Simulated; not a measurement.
# Fe3N2: a trial structure relaxed

Aim: relax Fe3N2 from this start, anti-A-type sesquioxide type (P-3m1, No. 164), and see where it ends.

Program: an electronic-structure code. Level of theory: DFT PBE, scalar-relativistic, plane waves, PAW. These are calculated values, not measurements.

**1. The system as given**

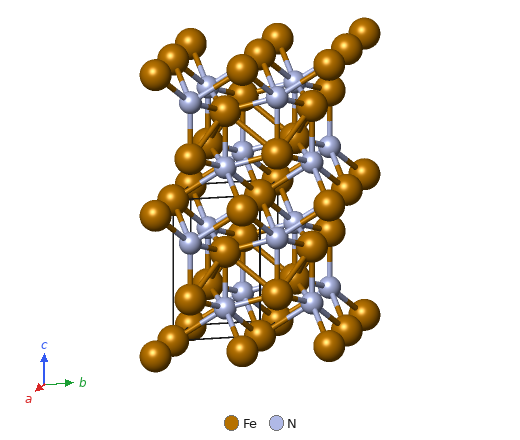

Start, viewed slightly off an axis; iron orange, nitrogen light blue. 2×2×2 cells are drawn. Atoms on the faces are drawn again on the opposite ones.

Structure file:

```cif
data_structure
_symmetry_space_group_name_H-M 'P-3m1'
_symmetry_Int_Tables_number 164
_cell_length_a 3.2375
_cell_length_b 3.2375
_cell_length_c 5.0370
_cell_angle_alpha 90.000
_cell_angle_beta 90.000
_cell_angle_gamma 120.000
_cell_volume 45.72
loop_
_atom_site_label
_atom_site_type_symbol
_atom_site_symmetry_multiplicity
_atom_site_Wyckoff_symbol
_atom_site_fract_x
_atom_site_fract_y
_atom_site_fract_z
_atom_site_occupancy
Fe1 Fe 1 a 0.00000 0.00000 0.00000 1
Fe2 Fe 2 d 0.33333 0.66667 0.64500 1
N1 N 2 d 0.33333 0.66667 0.24500 1
```

**2. Quick check of gap, pressure and forces**

Input file input.yaml:

```yaml
crystal:
  lattice:
    - [3.2374945787, 0.0, 0.0]
    - [-1.6187472893, 2.8037525497, 0.0]
    - [0.0, 0.0, 5.037015677]
  atoms:
    - { symbol: Fe, position: [0.0, 0.0, 0.0], spin: 4.0 }
    - { symbol: Fe, position: [0.3333333333, 0.6666666667, 0.645], spin: 4.0 }
    - { symbol: Fe, position: [0.6666666667, 0.3333333333, 0.355], spin: 4.0 }
    - { symbol: "N", position: [0.3333333333, 0.6666666667, 0.245] }
    - { symbol: "N", position: [0.6666666667, 0.3333333333, 0.755] }
basis:
  ecutwfc: 420
kpoints:
  mp_grid: { grid: [6, 6, 4] }
hamiltonian:
  xc: pbe
scf:
  occupations: { method: gaussian, width: 0.1 }
  lower_state_search: "off"
output:
  forces: true
  stress: true
  eigenvalues: true
  populations: true
magnetization:
  spin_polarized: true
```

Launch:

```bash
> dft run input.yaml --threads 1 --pin off --max-ram 2560MiB --backend cpu --events-out ev --progress --plain --runs-dir out
```

Output, cut to the lines that bear on the results:

```text
[...]
SCF converged after 40 iterations
Magnetization: 1.2224 μB (29.6112 up, 28.3888 down)
Absolute magnetization: 4.5367 μB (∫|ρ↑−ρ↓|, with the PAW one-centre terms)
Spin contamination: 1.4214 ħ² per cell (⟨S²⟩ above its minimum at these occupations)
Per-site moments (μB) at R_I (Å): [(2.6336549955899806, 0.9239186276870742), (-0.7288096245314186, 0.8041936760970749), (-0.7288096245314188, 0.8041936760970749), (0.052051767773749404, 0.8041936760970749), (0.052051767773749744, 0.8041936760970749)]
Free energy (F): -14207.950230 eV
[...]
E sigma→0 (E₀):  -14207.938984 eV
Entropy (-TS):   -0.022491 eV (-4.498 meV/atom)
Fermi energy:    17.957180 eV
[...]
  atom   2  Fe    -0.00000000     0.00000000     0.83722654
  atom   3  Fe     0.00000000     0.00000000    -0.83722654
  atom   4  N     -0.00000000     0.00000000     1.11002391
  atom   5  N      0.00000000    -0.00000000    -1.11002391
[...]
--- Stress (GPa, compression-positive) ---
       -7.431971       0.000000      -0.000000
        0.000000      -7.431971      -0.000000
       -0.000000       0.000000       3.918907
  P = ⅓ Tr σ = -3.6483 GPa (-36.483 kbar)
--- Band table (eV; the first three rows and the last of 48) ---
[...]
--- Löwdin populations: 5 sites ---
  site symbol       q [e]    m [muB]
     0     Fe     15.1922     2.7024
     1     Fe     15.4365    -0.7834
     2     Fe     15.4365    -0.7834
     3      N      5.7476     0.0507
     4      N      5.7476     0.0507
  spilling = 0.007580 (of n_electrons = 58.000000)
```

Run time: 57 s. Hardware: 1 thread of Intel Xeon Platinum 8488C (Sapphire Rapids), shared host; peak memory 0.56 GiB.

Site by site:

| atom | moment in the atom's sphere (μB) | Löwdin electrons |
| --- | --- | --- |
| Fe1 | 2.63 | 15.19 |
| Fe2 | -0.73 | 15.44 |
| Fe3 | -0.73 | 15.44 |
| N4 | 0.05 | 5.75 |
| N5 | 0.05 | 5.75 |

The Löwdin counts miss 0.44 of the 58 electrons, which the atomic orbitals do not span, so they are no charges.

From the probe: pressure -3.6 GPa, largest force 1.11 eV/Å, gap on this mesh none (metal). Stress or forces are large, so a loose relaxation on a coarse mesh comes first.

(Part 1 of 3 ends here.)
